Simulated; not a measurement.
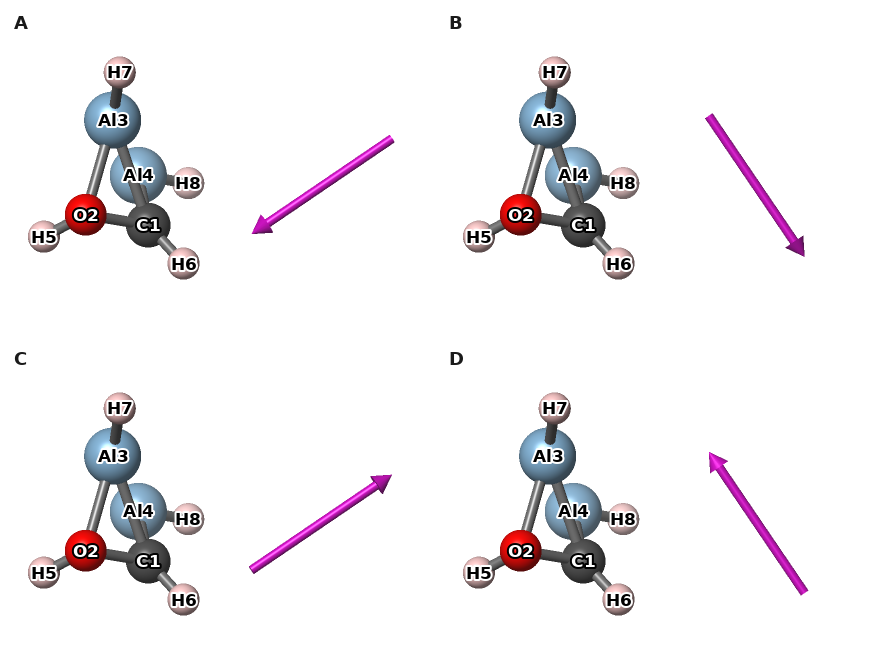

The same molecule four times, each with an arrow. The computed structure is the end point of a PBE0-D4/def2-TZVP optimisation. No frequency run is at hand to confirm it as a minimum. Properties computed with RKS PBE0-D4/def2-TZVP.

### Which arrow points along the dipole moment, from the negative to the positive end?

A. The dipole moment is 1.99 D; it points from the side of H8 to the side of H5 (the outermost atoms at the two ends).

Timing: the PBE0-D4/def2-TZVP run behind this (8 atoms in its input) took 35 s of wall time on 2 threads of Arm Neoverse V2. The host was shared, and the program was a development build.
